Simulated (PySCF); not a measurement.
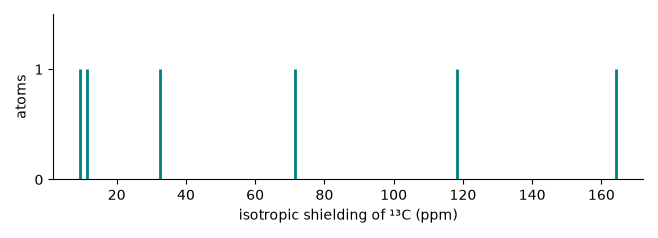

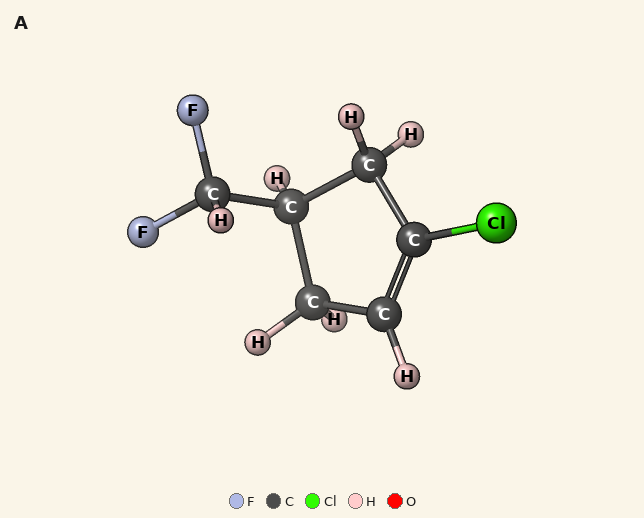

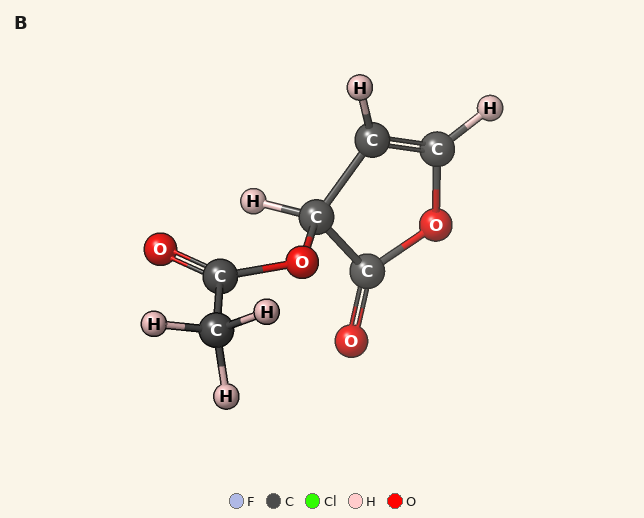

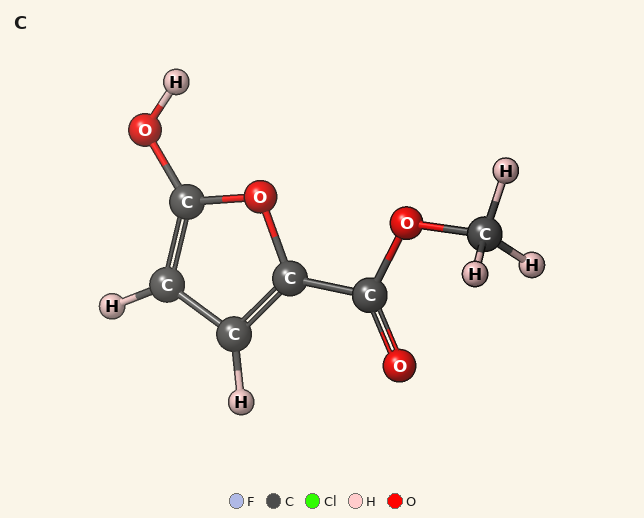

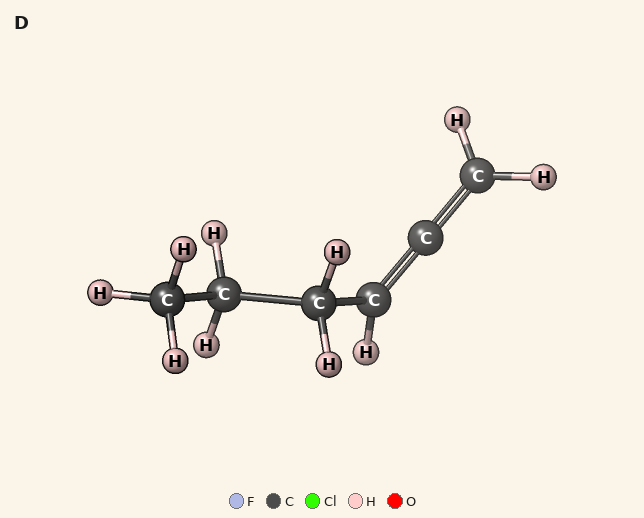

The sticks are computed shieldings of one of the molecules, for one fixed geometry (GFN2-xTB) with near-equal lines merged to their mean. Low shielding means a high chemical shift. Method: GIAO PBE0/pcSseg-1 NMR shielding, non-relativistic, gas phase (PySCF 2.14.0).

Match the spectrum to a structure.

Answer. B, `CC(=O)O[C@H]1C=COC1=O`. Its 6 C atoms give lines at 9.4, 11.5, 32.5, 71.4, 118.2, 164.3 ppm.

Cost: 4 timed runs behind this (PBE0/pcSseg-1 NMR shielding; inputs of 16 atoms) needed 18 to 38 s of wall time each, on one thread of Arm Neoverse V1 or Arm Neoverse V2. The hosts were shared with other jobs.
